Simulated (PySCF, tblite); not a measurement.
**C₆H₉BrOSi: geometry, infrared bands and NMR shifts**

What infrared bands and NMR shifts should C₆H₉BrOSi (`CC[Si@@H]1C=CC(Br)=CO1`) show?

The runs use tblite 0.8.0 and PySCF 2.14.0, with density-fitted response routines of our own; the level of theory stands in each step. All values are computed, except where a source is named. Atoms count from 0, in the outputs and in this text.

### Step 1. The starting structure

18 atoms, charge 0, multiplicity 1; geometry from: force field or distance geometry start.

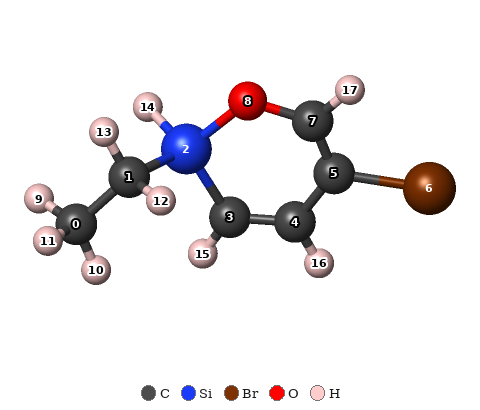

The starting geometry (carbon dark grey, silicon blue, bromine brown, oxygen red, hydrogen pink), atoms numbered; sticks join atoms by distance.

### Step 2. Geometry optimisation with GFN2-xTB

The job: settings as JSON, then the geometry in Å.

```
{"job": {"kind": "relax", "xc": "GFN2-xTB", "basis": "xTB"}, "charge": 0, "multiplicity": 1}
C     -2.693400    -0.625800    -0.450300
C     -1.716700     0.126700     0.406800
Si    -0.272200     0.800600    -0.562500
C      0.681400    -0.488600    -1.416900
C      1.925200    -0.715500    -1.073500
C      2.591600     0.048300    -0.054800
Br     4.438100    -0.421800     0.281500
C      2.089500     1.014200     0.660300
O      0.813700     1.506300     0.589900
H     -3.256000     0.058300    -1.136900
H     -2.255500    -1.483500    -0.991600
H     -3.465900    -1.050400     0.247600
H     -1.293200    -0.528800     1.215800
H     -2.241100     0.999100     0.833800
H     -0.779300     1.853400    -1.469700
H      0.220100    -1.070800    -2.152500
H      2.459800    -1.492100    -1.604300
H      2.745300     1.476800     1.400900
```

On the command line:

```bash
> OMP_NUM_THREADS=1 python probes_run.py task.json out
```

The driver reads the jobs from task.json and runs them one after another.

Output:

```text
step      E/eV     max force
  0    -742.88805    2.850
  1    -743.09884    2.023
  2    -743.18995    0.776
  3    -743.24021    0.621
  4    -743.27049    0.568
  5    -743.30012    0.447
  6    -743.31500    0.276
  7    -743.32776    0.280
  8    -743.33828    0.346
  9    -743.34648    0.182
 10    -743.35059    0.146
 11    -743.35271    0.135
 12    -743.35453    0.127
 13    -743.35602    0.084
 14    -743.35703    0.062
 15    -743.35766    0.066
 16    -743.35813    0.060
 17    -743.35849    0.044
 18    -743.35878    0.046
 19    -743.35904    0.043
 20    -743.35929    0.045
 21    -743.35952    0.042
 22    -743.35975    0.035
 23    -743.35999    0.041
 24    -743.36024    0.045
 25    -743.36048    0.046
 26    -743.36072    0.040
 27    -743.36099    0.047
 28    -743.36134    0.059
 29    -743.36174    0.058
 30    -743.36217    0.065
 31    -743.36263    0.054
 32    -743.36318    0.061
 33    -743.36382    0.064
 34    -743.36447    0.069
 35    -743.36501    0.069
 36    -743.36542    0.048
 37    -743.36576    0.049
 38    -743.36602    0.038
 39    -743.36621    0.033
 40    -743.36637    0.031
 41    -743.36656    0.047
 42    -743.36682    0.056
 43    -743.36711    0.047
 44    -743.36737    0.045
 45    -743.36759    0.043
 46    -743.36782    0.040
 47    -743.36809    0.052
 48    -743.36835    0.046
 49    -743.36853    0.040
 50    -743.36869    0.041
 51    -743.36887    0.038
 52    -743.36915    0.035
 53    -743.36931    0.028
 54    -743.36946    0.028
 55    -743.36961    0.031
 56    -743.36978    0.029
 57    -743.36992    0.030
 58    -743.37004    0.032
 59    -743.37019    0.031
 60    -743.37043    0.049
 61    -743.37080    0.067
 62    -743.37120    0.064
 63    -743.37156    0.043
 64    -743.37196    0.051
 65    -743.37248    0.059
 66    -743.37302    0.062
 67    -743.37337    0.038
 68    -743.37355    0.027
 69    -743.37369    0.030
 70    -743.37385    0.035
 71    -743.37401    0.038
 72    -743.37415    0.026
 73    -743.37426    0.025
 74    -743.37436    0.026
 75    -743.37445    0.018
 76    -743.37451    0.018
 77    -743.37456    0.018
 78    -743.37463    0.026
 79    -743.37473    0.031
 80    -743.37483    0.023
 81    -743.37489    0.018
 82    -743.37492    0.018
 83    -743.37495    0.018
 84    -743.37500    0.017
 85    -743.37507    0.014
 86    -743.37514    0.019
 87    -743.37521    0.023
 88    -743.37530    0.024
 89    -743.37541    0.026
 90    -743.37554    0.026
 91    -743.37570    0.024
 92    -743.37585    0.031
 93    -743.37599    0.034
 94    -743.37612    0.030
 95    -743.37621    0.020
 96    -743.37629    0.016
 97    -743.37635    0.018
 98    -743.37640    0.014
 99    -743.37645    0.021
100    -743.37648    0.015
101    -743.37652    0.013
102    -743.37657    0.011
103    -743.37661    0.012
104    -743.37663    0.013
105    -743.37665    0.013
106    -743.37667    0.011
107    -743.37670    0.013
108    -743.37673    0.014
109    -743.37675    0.011
110    -743.37678    0.012
111    -743.37680    0.015
112    -743.37683    0.015
113    -743.37686    0.011
114    -743.37687    0.009
```

The steps of the relaxation: (not every step is listed)

| step | energy from step 0 (eV) | largest force (eV/Å) |
| --- | --- | --- |
| 0 | 0.0000 | 2.8498 |
| 1 | -0.2108 | 2.0232 |
| 2 | -0.3019 | 0.7764 |
| 3 | -0.3522 | 0.6209 |
| 4 | -0.3824 | 0.5679 |
| 5 | -0.4121 | 0.4469 |
| 6 | -0.4270 | 0.2762 |
| 7 | -0.4397 | 0.2797 |
| 8 | -0.4502 | 0.3458 |
| 18 | -0.4707 | 0.0457 |
| 28 | -0.4733 | 0.0593 |
| 38 | -0.4780 | 0.0375 |
| 48 | -0.4803 | 0.0463 |
| 58 | -0.4820 | 0.0318 |
| 68 | -0.4855 | 0.0271 |
| 78 | -0.4866 | 0.0262 |
| 88 | -0.4873 | 0.0238 |
| 98 | -0.4883 | 0.0144 |
| 108 | -0.4887 | 0.0136 |
| 109 | -0.4887 | 0.0112 |
| 110 | -0.4887 | 0.0121 |
| 111 | -0.4887 | 0.0148 |
| 112 | -0.4888 | 0.0149 |
| 113 | -0.4888 | 0.0112 |
| 114 | -0.4888 | 0.0094 |

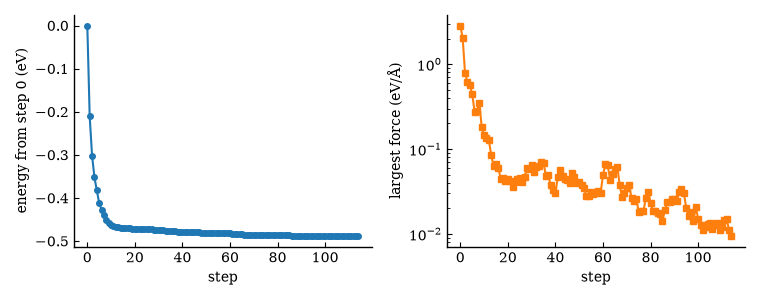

Energy and force, step by step.

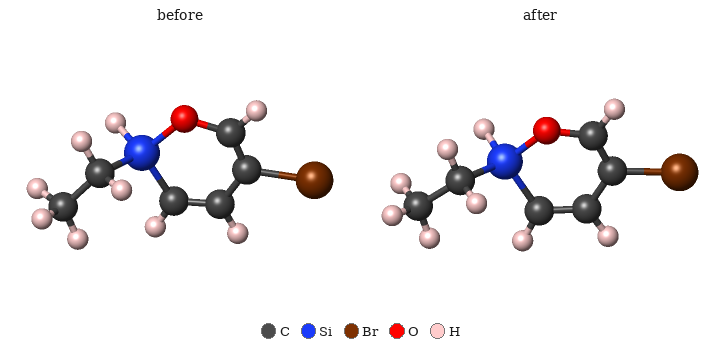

The geometry before (left) and after (right).

Distances of close pairs at the start and the end, largest changes first:

| bond | before (Å) | after (Å) | change (Å) |
| --- | --- | --- | --- |
| Si2–O8 | 1.734 | 1.661 | -0.073 |
| Si2–C3 | 1.817 | 1.873 | +0.056 |
| C7–O8 | 1.369 | 1.328 | -0.041 |
| C5–C7 | 1.302 | 1.341 | +0.039 |
| C0–H11 | 1.124 | 1.088 | -0.036 |
| C3–H15 | 1.045 | 1.079 | +0.034 |
| C0–H9 | 1.121 | 1.087 | -0.034 |
| C1–H12 | 1.124 | 1.092 | -0.032 |

The next job starts from the end point, and lists it.

### Step 3. Harmonic vibrations with GFN2-xTB

The job: settings as JSON, then the geometry in Å.

```
{"job": {"kind": "ir", "xc": "GFN2-xTB", "basis": "xTB"}, "charge": 0, "multiplicity": 1}
C     -2.878630    -0.474674    -0.464661
C     -1.784396     0.026920     0.470402
Si    -0.274405     0.650992    -0.490074
C      0.745659    -0.673340    -1.334412
C      2.059978    -0.743373    -1.077848
C      2.718137     0.138942    -0.150270
Br     4.604425    -0.046559     0.029970
C      2.106945     1.048122     0.623886
O      0.799634     1.280316     0.609420
H     -3.183883     0.311140    -1.150840
H     -2.522878    -1.316138    -1.053809
H     -3.753732    -0.797059     0.096156
H     -1.508207    -0.775348     1.158280
H     -2.184961     0.835053     1.083925
H     -0.615834     1.762902    -1.389520
H      0.321278    -1.387241    -2.024012
H      2.688861    -1.487647    -1.550912
H      2.653251     1.653309     1.337902
```

Output:

```text
mode    cm-1     km/mol
  1      32.2      0.27
  2      50.5      0.12
  3     101.6      0.32
  4     160.3      1.05
  5     201.9      0.79
  6     223.4      0.95
  7     231.9      2.25
  8     267.4     11.49
  9     293.9      0.87
 10     313.0      5.41
 11     432.8     19.75
 12     471.7     31.77
 13     499.3      6.32
 14     608.6     50.04
 15     658.1     47.29
 16     691.9     61.36
 17     734.4     14.80
 18     740.8     88.73
 19     748.2    164.19
 20     794.4    207.99
 21     839.7      0.16
 22     865.6     32.98
 23     933.5      0.83
 24     976.8     14.62
 25    1014.1     43.98
 26    1022.0      5.81
 27    1081.2     17.95
 28    1167.2     65.46
 29    1221.4    128.44
 30    1233.3     10.60
 31    1286.8      4.69
 32    1294.8      5.57
 33    1354.9      1.89
 34    1420.9      0.75
 35    1474.4      2.72
 36    1512.1      2.56
 37    1513.8      3.08
 38    1564.5     31.44
 39    1634.2     59.62
 40    2203.7    310.77
 41    2963.7     35.12
 42    2984.9     18.95
 43    3022.7     48.81
 44    3035.1     17.72
 45    3035.9     50.82
 46    3043.6     24.66
 47    3045.0     31.62
 48    3078.5     22.02
```

The strongest bands and the atoms that carry them (share of the mass-weighted mode):

| cm⁻¹ | km/mol | atoms |
| --- | --- | --- |
| 692 | 61.4 | H14 47 %, O8 19 %, Si2 11 % |
| 741 | 88.7 | H14 16 %, H15 13 % |
| 748 | 164.2 | Si2 33 %, O8 15 % |
| 794 | 208.0 | Si2 41 %, C3 14 %, C1 11 % |
| 1167 | 65.5 | H15 46 %, H16 22 %, C7 11 %, O8 11 % |
| 1221 | 128.4 | O8 29 %, C7 20 %, H17 18 %, H16 17 % |
| 1634 | 59.6 | C7 30 %, C5 26 %, C4 21 %, C3 19 % |
| 2204 | 310.8 | H14 97 % |

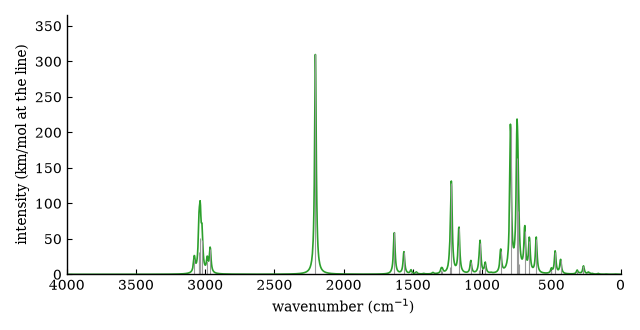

The infrared spectrum from these modes, unscaled. Lines are broadened to a width of 14 cm⁻¹ (Lorentzian).

### Step 4. NMR shieldings: PBE0/pcSseg-1

Same as in step 3 but for these lines:

```diff
@@ -1,2 +1,2 @@
-{"job": {"kind": "ir", "xc": "GFN2-xTB", "basis": "xTB"}, "charge": 0, "multiplicity": 1}
+{"job": {"kind": "nmr", "xc": "PBE0", "basis": "pcSseg-1"}, "charge": 0, "multiplicity": 1}
 C     -2.878630    -0.474674    -0.464661
```

Level: GIAO PBE0/pcSseg-1 NMR shielding, non-relativistic, gas phase.

Output:

```text
coarse grid: 72256 points
cycle   1  E = -3171.7344106957  dE =  1.270e-01  |g| = 9.587e-01  |ddm| = 4.170e+00
cycle   2  E = -3171.6250295271  dE =  1.094e-01  |g| = 1.078e+00  |ddm| = 1.411e+00
cycle   3  E = -3171.8155383503  dE = -1.905e-01  |g| = 3.245e-01  |ddm| = 1.163e+00
cycle   4  E = -3171.8335209659  dE = -1.798e-02  |g| = 1.035e-01  |ddm| = 3.323e-01
cycle   5  E = -3171.8359324594  dE = -2.411e-03  |g| = 3.007e-02  |ddm| = 1.173e-01
cycle   6  E = -3171.8361455681  dE = -2.131e-04  |g| = 7.938e-03  |ddm| = 3.197e-02
cycle   7  E = -3171.8361599777  dE = -1.441e-05  |g| = 1.440e-03  |ddm| = 7.755e-03
cycle   8  E = -3171.8361604708  dE = -4.931e-07  |g| = 4.480e-04  |ddm| = 1.859e-03
final grid: 151808 points
cycle   9  E = -3171.8361869575  dE =  2.083e-08  |g| = 7.206e-04  |ddm| = 2.342e-03
cycle  10  E = -3171.8361866619  dE =  2.956e-07  |g| = 1.270e-03  |ddm| = 1.984e-03
cycle  11  E = -3171.8361870949  dE = -4.330e-07  |g| = 1.018e-04  |ddm| = 1.272e-03
cycle  12  E = -3171.8361870974  dE = -2.458e-09  |g| = 1.312e-05  |ddm| = 1.027e-04
cycle  13  E = -3171.8361870974  dE = -2.501e-11  |g| = 4.637e-06  |ddm| = 1.573e-05
converged SCF energy = -3171.8361870974

GIAO shielding tensors (ppm)
atom      isotropic    diamagn.    paramagn.     s11        s22        s33       span
  0 C      181.175     246.450     -65.275    176.129    178.933    188.463     12.334
  1 C      173.658     255.630     -81.972    166.745    172.332    181.896     15.151
  2 Si     358.015     882.112    -524.097    315.931    363.312    394.802     78.870
  3 C       68.405     265.351    -196.946    -41.613     72.927    173.901    215.515
  4 C       32.026     250.051    -218.024    -86.006     42.013    140.073    226.079
  5 C       67.186     258.182    -190.996    -23.079    110.022    114.616    137.695
  6 Br    2134.238    3119.945    -985.707   1579.275   1811.746   3011.693   1432.418
  7 C       33.493     241.569    -208.076    -62.459     63.508     99.431    161.890
  8 O      196.669     398.201    -201.532     93.734    148.098    348.175    254.441
  9 H       30.804      28.757       2.048     26.301     28.806     37.306     11.006
 10 H       30.851      30.273       0.578     25.504     30.065     36.984     11.481
 11 H       30.325      27.290       3.035     25.248     27.673     38.054     12.807
 12 H       30.558      33.886      -3.328     26.444     29.501     35.728      9.283
 13 H       30.575      31.886      -1.311     25.521     29.648     36.555     11.035
 14 H       25.943      30.074      -4.131     22.930     24.560     30.339      7.409
 15 H       25.949      32.179      -6.230     24.072     24.363     29.410      5.338
 16 H       24.686      30.002      -5.316     21.219     22.789     30.052      8.834
 17 H       24.705      28.040      -3.335     19.456     24.729     29.931     10.476
```

Wall time 1.8 min (1 thread of Arm Neoverse N1, shared host); peak memory 1.1 GiB.

Shifts follow as δ = σ(reference) − σ, with reference shieldings (ppm) from runs at the same level and on the same kind of geometry: 1H TMS 31.72, 13C TMS 186.9, 29Si TMS 349.2, 17O H2O 336.1, 79Br HBr 2622. The references are single molecules in the gas phase, so shifts against H2O, NH3, PH3, H3PO4 or CFCl3 are not on the usual liquid scales and can be off by tens of ppm. Atoms listed in one row are averaged.

| atoms | environment | σ (ppm) | δ (ppm) | δ scaled to CDCl3 |
| --- | --- | --- | --- | --- |
| C4 | alkene CH | 32.0 | 154.9 | 149.3 |
| C7 | alkene carbon bearing oxygen | 33.5 | 153.4 | 147.8 |
| C5 | β carbon of an enol-ether or enamine type C=C | 67.2 | 119.7 | 100.1 |
| C3 | alkene CH | 68.4 | 118.5 | 113.8 |
| C1 | sp3 CH2 bonded to Si | 173.7 | 13.3 | 11.0 |
| C0 | methyl carbon | 181.2 | 5.7 | 3.7 |
| H16 | hydrogen on an alkene CH | 24.69 | 7.03 | 6.73 |
| H17 | hydrogen on an alkene carbon bearing oxygen | 24.71 | 7.01 | 6.72 |
| H14 | hydrogen on a silicon bonded to 2 C, O, in a 6-membered ring | 25.94 | 5.77 | – |
| H15 | hydrogen on an alkene CH | 25.95 | 5.77 | 5.54 |
| H12 | hydrogen on an sp3 CH2 bonded to Si | 30.56 | 1.16 | 1.20 |
| H13 | hydrogen on an sp3 CH2 bonded to Si | 30.57 | 1.14 | 1.18 |
| H9, H10, H11 | hydrogen on a methyl carbon | 30.66 | 1.06 | 1.10 |
| Si2 | silicon bonded to 2 C, O, H, in a 6-membered ring | 358.0 | -8.9 | – |
| Br6 | bromine bonded to C | 2134 | 488 | – |
| O8 | oxygen bonded to C, Si, in a 6-membered ring | 196.7 | 139.4 | – |

The scaled column applies a straight-line fit of computed shieldings to shifts measured in CDCl3, with any fitted terms for Cl, Br or S neighbours (root-mean-square error 0.16 ppm for H, 1.9 ppm for C).

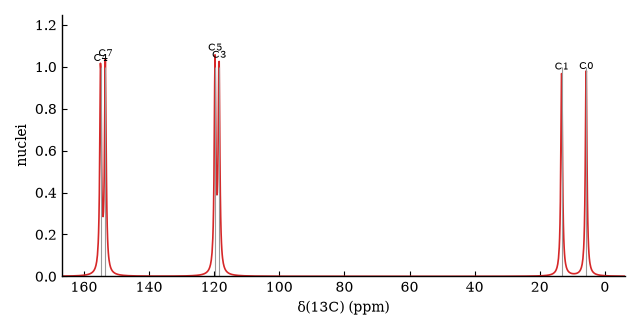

13C lines at the computed shifts, without couplings. Lines are broadened to a width of 0.60 ppm (Lorentzian).

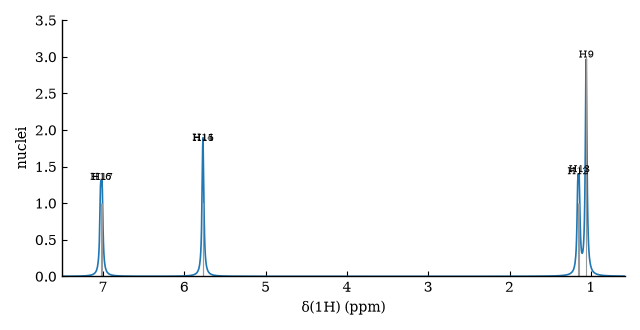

1H lines at the computed shifts, without couplings. Lines are broadened to a width of 0.02 ppm (Lorentzian).

Charges from the same density, by scheme (e):

| atoms | Mulliken | IAO | Hirshfeld | ESP fit |
| --- | --- | --- | --- | --- |
| C0 | -0.31 | -0.41 | -0.12 | -0.19 |
| C1 | -0.57 | -0.56 | -0.16 | -0.23 |
| Si2 | 1.04 | 1.13 | 0.43 | 0.98 |
| C3 | -0.42 | -0.48 | -0.16 | -0.76 |
| C4 | 0.04 | -0.11 | -0.05 | 0.42 |
| C5 | -0.37 | -0.16 | -0.05 | -0.59 |
| Br6 | -0.11 | -0.01 | -0.03 | -0.03 |
| C7 | 0.37 | 0.08 | 0.04 | 0.51 |
| O8 | -0.57 | -0.55 | -0.18 | -0.58 |

IAO charges:

C0 -0.41; C1 -0.56; Si2 1.13; C3 -0.48; C4 -0.11; C5 -0.16; Br6 -0.01; C7 0.08; O8 -0.55; H9 0.14; H10 0.14; H11 0.15; H12 0.15; H13 0.15; H14 -0.16; H15 0.16; H16 0.16; H17 0.17

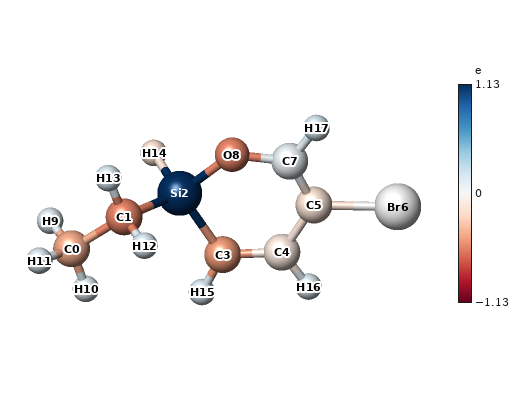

IAO charges, as colours on the atoms.

Mayer bond orders: C0–C1 1.05, C1–Si2 0.92, Si2–C3 0.90, C3–C4 1.84, C4–C5 1.07, C5–Br6 1.03, C5–C7 1.68, C7–O8 1.03, O8–Si2 0.86.

Ring of atoms Si2, C3, C4, C5, C7, O8: NICS(0) 1.6, NICS(1) -0.3, NICS(1)zz 4.1 ppm (means of both faces).

### Step 5. Results

```
                                                              quantity                                         value
                             strongest single infrared mode (GFN2-xTB)                         2204 cm⁻¹, 311 km/mol
                                          zero-point energy (GFN2-xTB)                                 83.0 kcal/mol
                                13C shifts against TMS (PBE0/pcSseg-1)     154.9, 153.4, 119.7, 118.5, 13.3, 5.7 ppm
1H shifts against TMS (PBE0/pcSseg-1, means over atoms taken as alike)  7.03, 7.01, 5.77, 5.77, 1.16, 1.14, 1.06 ppm
                               29Si shifts against TMS (PBE0/pcSseg-1)                                      -8.9 ppm
                               79Br shifts against HBr (PBE0/pcSseg-1)                                       488 ppm
                                17O shifts against H2O (PBE0/pcSseg-1)                                     139.4 ppm
```

The optimisation took 114 steps and gained 0.489 eV; among the close pairs (by a distance rule), Si2–O8 changed most, from 1.734 to 1.661 Å. No mode is imaginary among the 48: a minimum at this level. The strongest single mode, at 2204 cm⁻¹, moves mainly H14. Unscaled tight-binding wavenumbers are off by several per cent, some by more. Its intensities can rank the bands wrongly. C5 stands next to heavy halogen, whose spin-orbit shielding this run leaves out, so the computed shift lies too far downfield, most of all for carbon beside Br or I. At PBE0/pcSseg-1: Shielding is most anisotropic at Br6 (span 1432 ppm, paramagnetic term -986 ppm). Spin-orbit coupling is left out, which matters for shieldings and couplings at and beside the heavy atoms.
